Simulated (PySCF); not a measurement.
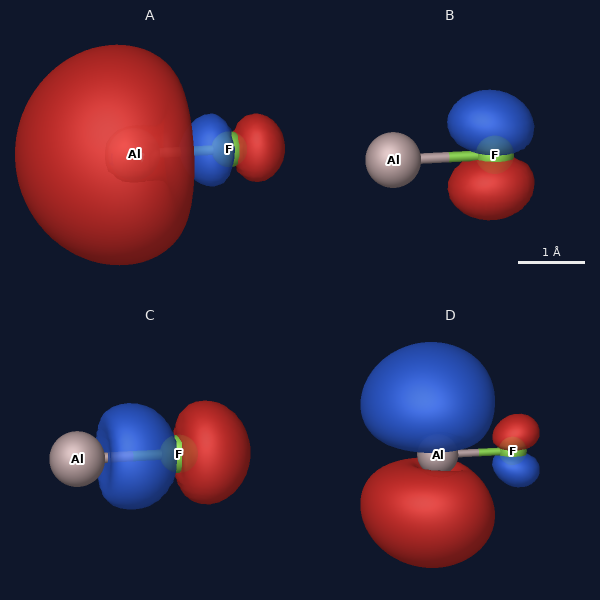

Figure 1: AlF (charge +1, doublet). Four frontier β-spin orbitals, each drawn at the value that holds 80 % of its norm (red and blue are the two phases), in no order; of a degenerate pair one member is drawn.

Level of theory: PBE0/def2-TZVPPD, non-relativistic Hamiltonian with scalar-relativistic core potentials where named, at a bond length of 1.606 Å (PySCF 2.14.0).

### Name the orbitals and rank them from lowest to highest energy.

Orbital C: σ, occupied in this spin, −19.87 eV; mainly on F (80 %).
Orbital B: π, occupied in this spin, −18.63 eV; mainly on F (90 %).
Orbital A: σ, empty in this spin, −11.89 eV; mainly on Al (95 %).
Orbital D: π, empty in this spin, −7.16 eV; mainly on Al (100 %).
